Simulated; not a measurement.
```sh
dft run in.yaml --threads 2 --pin off --events-out ev --progress --plain --max-ram 4352MiB
```

```yaml
crystal:
  periodic: [false, false, false]
  atoms:
    - {symbol: B, position_ang: [-0.115133, 0.209267, -1.685282]}
    - {symbol: C, position_ang: [-0.053532, 1.252976, -0.642053]}
    - {symbol: Si, position_ang: [-0.105410, -0.733065, -0.058908]}
    - {symbol: C, position_ang: [0.002619, -1.346218, 1.516930]}
    - {symbol: H, position_ang: [0.542784, 2.159484, -0.746874]}
    - {symbol: H, position_ang: [-0.707421, 1.321279, 0.236804]}
    - {symbol: H, position_ang: [0.374600, 0.110180, -2.759152]}
    - {symbol: H, position_ang: [-0.410085, -2.320476, 1.750920]}
    - {symbol: H, position_ang: [0.465175, -0.802189, 2.331157]}
basis:
  gaussian: {orbitals: def2-TZVPP}
hamiltonian: {xc: {name: wB97M-V}}
```

Describe the molecule in this file.

It has 9 atoms: 2 carbon, 5 hydrogen, 1 boron and 1 silicon (C2H5BSi). The point group is C1. Coordination, clear cases only: 1 C trigonal planar.

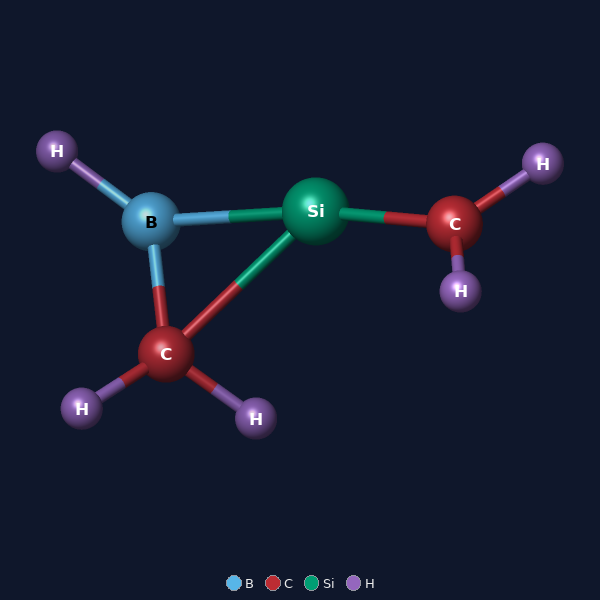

Timing: the wB97M-V/def2-TZVPP run behind this (9 atoms in its input) took 8.5 s of wall time on 2 threads of Arm Neoverse V2. The host was shared, and the program was a development build.
